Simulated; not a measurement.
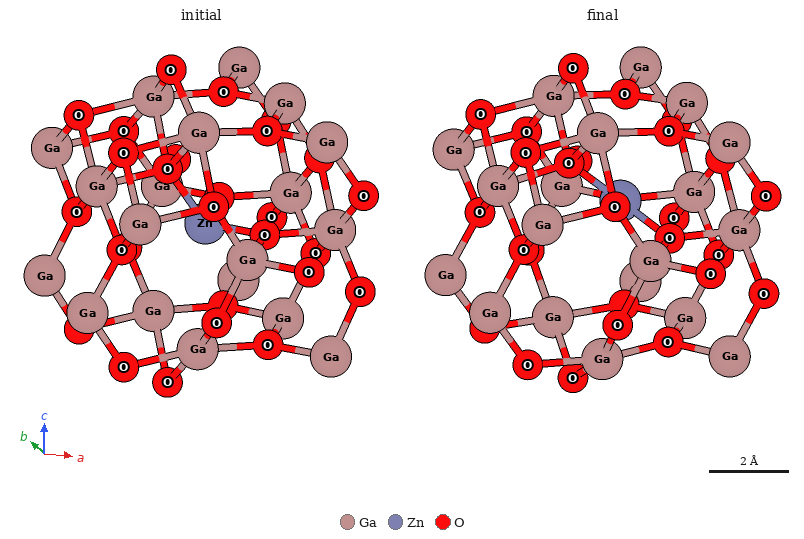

The structure of a defect cell of composition Ga$_{47}$ZnO$_{71}$ (cell charge +2) before (left) and after (right) a relaxation, at one scale.

The picture is a ball-and-stick view of the atoms within 5.0 Å of the atom that moves most (axes of the cell of the calculation (origin shifted)), seen slightly off an axis.

The atoms of the start lie slightly off their symmetric places, so part of the fall in energy undoes that.

All numbers below come from an electronic-structure code, DFT, PBEsol, PAW, plane waves. (plane-wave cutoff 420 eV; k-point mesh 1 × 1 × 1; mesh shifted by (0.25, 0.25, 0.25); collinear spin; atoms relaxed in a fixed cell; force threshold 0.03 eV/Å; at most 80 steps)

Describe what moved and what it gained.

Answer. The atom that moves furthest is the Zn atom (0.67 Å along [1 0 2]). Largest moves by element: Zn 0.67 Å, Ga 0.29 Å, O 0.16 Å. The cell stays as it was. Among the contacts that change: Ga–O 2.138 → 1.997 Å, Ga–O 2.094 → 1.997 Å, Ga–O 1.896 → 1.976 Å, O–Zn 1.929 → 1.853 Å. Among the angles between lasting bonds that change: O–Zn–O 105.2° → 120.4°, O–Zn–O 106.0° → 120.0°, Ga–O–Zn 116.6° → 129.0°. Over 6 geometry steps the energy falls by 2.957 eV per cell of the calculation. Largest force component: 2.7 eV/Å at the start, 0.016 eV/Å at the end.

Limits of the set-up: the cell is charged, on a uniform background, and energies carry no finite-size correction.

Run time: the PBEsol relaxation behind this (119 atoms in its input) took 14 s of wall time on one NVIDIA GB200 GPU, with 8 threads of Arm Neoverse V2. Launch command: `dft run in.yaml --threads 8 --pin off --max-ram 118750MiB --runs-dir r --events-out ev --progress --plain --backend cuda --devices 0, --max-vram 170GiB`. The host was shared, and the program was a development build.
